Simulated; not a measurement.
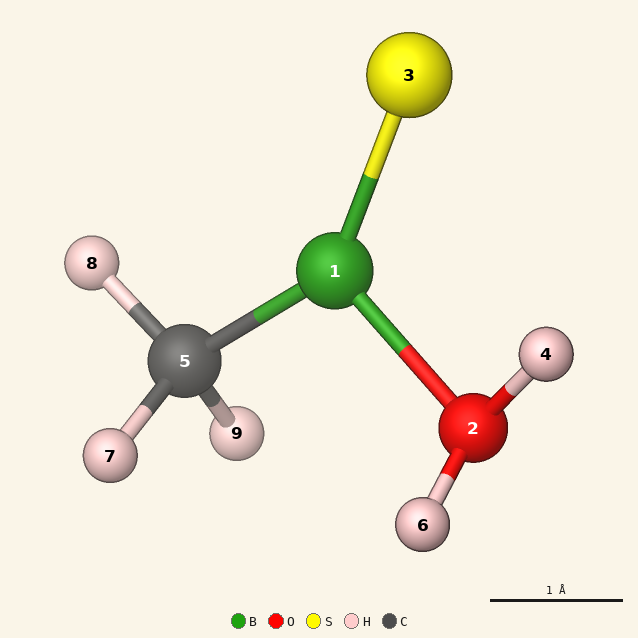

Orthographic view. Depth is shown by fading: the farther an atom, the more it takes the colour of the background. The geometry was computed by an optimisation with PBE0-D4/def2-TZVP.

Give the geometry as a Z-matrix, atoms in numerical order, with these reference atoms: 2 to 1; 3 to 1, 2; 4 to 2, 1, 3; 5 to 1, 2, 4; 6 to 2, 4, 1; 7 to 5, 1, 2; 8 to 5, 7, 1; 9 to 5, 8, 7.

```
B  
O    1   1.670
S    1   1.681   2   108.8
H    2   0.980   1    97.4   3     8.2
C    1   1.557   2   107.7   4  -172.0
H    2   0.968   4   110.5   1  -122.1
H    5   1.096   1   112.3   2    61.0
H    5   1.089   7   107.5   1  -121.7
H    5   1.095   8   108.2   7   115.1
```

Time and hardware: the PBE0-D4/def2-TZVP run behind this (9 atoms in its input) needed 12 s on 4 threads (processor not recorded). The program was a development build.
